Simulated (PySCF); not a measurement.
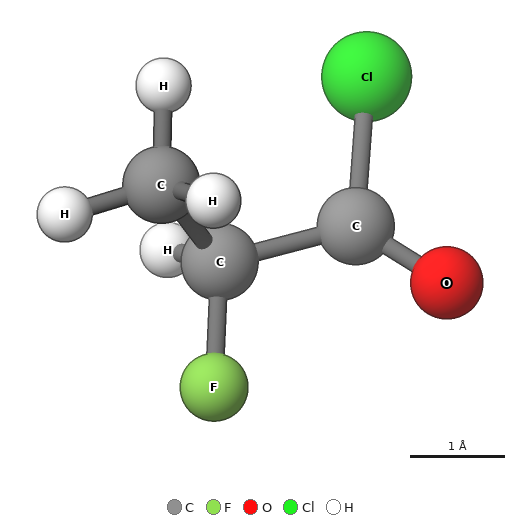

The structure as given in the input (ball-and-stick view, seen at a tilt). Bond lengths as drawn: C–C 1.51 to 1.53 Å, C–Cl 1.77 Å, C–F 1.37 Å, C–H 1.09 to 1.10 Å and C–O 1.18 Å.

C3H4ClFO: excited-state calculation

System: C3H4ClFO.
Method: TDDFT mPW1PW91/def2-SVPD, vertical, gas phase, core orbitals frozen in the response (PySCF 2.14.0).

The geometry comes from this level: GFN2-xTB. It belongs to a series of runs on one base structure; here: mPW1PW91/def2-SVPD; 12 states; conv 1e-06.

Input file:
```
{"job": {"kind": "uv", "xc": "mPW1PW91", "basis": "def2-SVPD", "nstates": 12, "ntriplets": 2, "tda": false, "scf": {"conv": 1e-06}}, "charge": 0, "multiplicity": 1}
C     -1.151769     0.106725     0.124061
C      0.164574    -0.355885    -0.493059
F      0.173900    -1.726535    -0.578182
C      1.335265     0.077406     0.359130
O      2.014817    -0.576341     1.066635
Cl     1.595575     1.820774     0.203770
H     -1.254045    -0.311490     1.122609
H     -1.177875     1.190280     0.177152
H     -1.976487    -0.246033    -0.489572
H      0.284928     0.025753    -1.515072
```

The first line tells a small driver script what to run in PySCF; the rest is the geometry in Å.

Hardware: 1 CPU thread, shared host.

Launch command:
```bash
OMP_NUM_THREADS=1 python <driver script> task.json out
```

Output:
```
final grid: 89672 points
cycle   1  E = -751.4449424462  dE =  8.212e-01  |g| = 8.976e-01  |ddm| = 4.127e+00
cycle   2  E = -750.8141353936  dE =  6.308e-01  |g| = 2.034e+00  |ddm| = 3.110e+00
cycle   3  E = -751.5971913695  dE = -7.831e-01  |g| = 1.947e-01  |ddm| = 2.292e+00
cycle   4  E = -751.6042546587  dE = -7.063e-03  |g| = 9.372e-02  |ddm| = 3.520e-01
cycle   5  E = -751.6060246038  dE = -1.770e-03  |g| = 1.867e-02  |ddm| = 1.149e-01
cycle   6  E = -751.6061021772  dE = -7.757e-05  |g| = 5.080e-03  |ddm| = 3.080e-02
cycle   7  E = -751.6061074289  dE = -5.252e-06  |g| = 1.395e-03  |ddm| = 6.818e-03
cycle   8  E = -751.6061078767  dE = -4.478e-07  |g| = 4.209e-04  |ddm| = 2.693e-03
converged SCF energy = -751.6061078767

Static polarisability (au): isotropic 54.612, principal 44.332 56.014 63.489

Singlet excitations
state   eV       nm        f      main configurations
  1   5.1451    241.0   0.00053   H->L 0.98
  2   6.4682    191.7   0.00058   H-1->L 0.99
  3   6.8983    179.7   0.01424   H-2->L 0.82, H->L+1 0.15
  4   7.6588    161.9   0.06035   H-3->L 0.89
  5   8.2016    151.2   0.07187   H-1->L+1 0.49, H->L+1 0.29
  6   8.2426    150.4   0.00175   H->L+2 0.88
  7   8.2953    149.5   0.00641   H-4->L 0.82, H-2->L+1 0.12
  8   8.3364    148.7   0.00383   H-2->L+1 0.83, H-4->L 0.11
  9   8.5181    145.6   0.23731   H-1->L+1 0.43, H->L+1 0.36
 10   8.9537    138.5   0.01613   H-1->L+2 0.91
 11   9.0984    136.3   0.01980   H-2->L+2 0.94
 12   9.1164    136.0   0.01373   H->L+3 0.92

Triplet excitations (Tamm-Dancoff, eV): 4.5820 5.7529
```

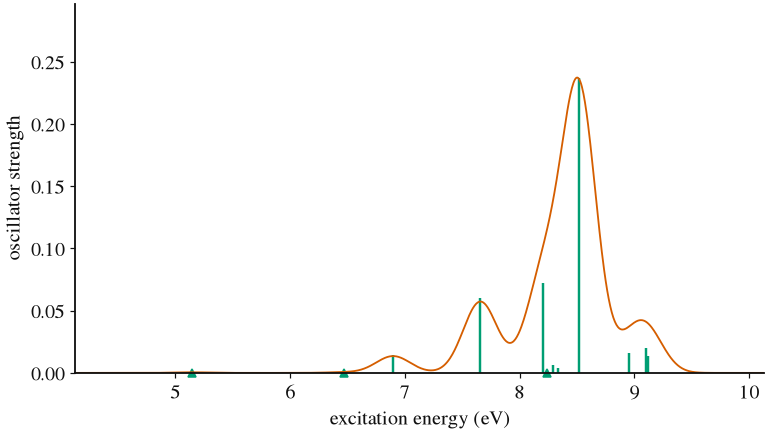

Computed excitations as sticks (degenerate states added up, dark ones marked on the axis), with a Gaussian envelope of 0.35 eV full width at half maximum, scaled to the tallest. Of the 12 states the lowest lies at 5.15 eV (f = 0.001); the strongest line is at 8.52 eV, or 146 nm (f = 0.237).

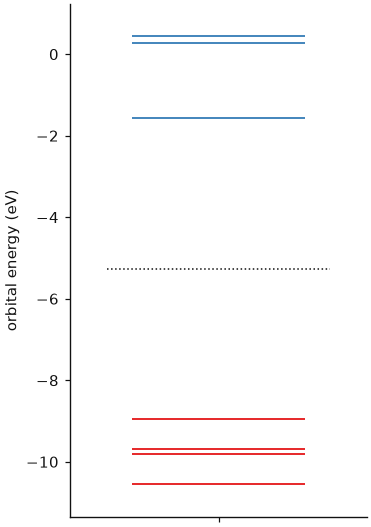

Orbital energies near the frontier; the dotted line parts filled from empty levels, and levels within 0.02 eV of each other stand side by side. Highest filled −8.96 eV, lowest empty −1.56 eV, 7.40 eV apart.

Key numbers:

- outcome: converged
- total energy: −751.606108 hartree
- HOMO: −8.96 eV
- LUMO: −1.56 eV
- dipole moment: 3.02 D
- mean polarisability: 54.61 a.u.
- lowest singlet excitation: 5.15 eV
- wall time: 20 s
- peak memory: 0.67 GiB

Remarks:

Settings chosen away from the usual ones: mPW1PW91/def2-SVPD; 12 states; conv 1e-06.

Hardware: one thread of Intel Xeon Platinum 8488C. The machine was shared with other jobs.
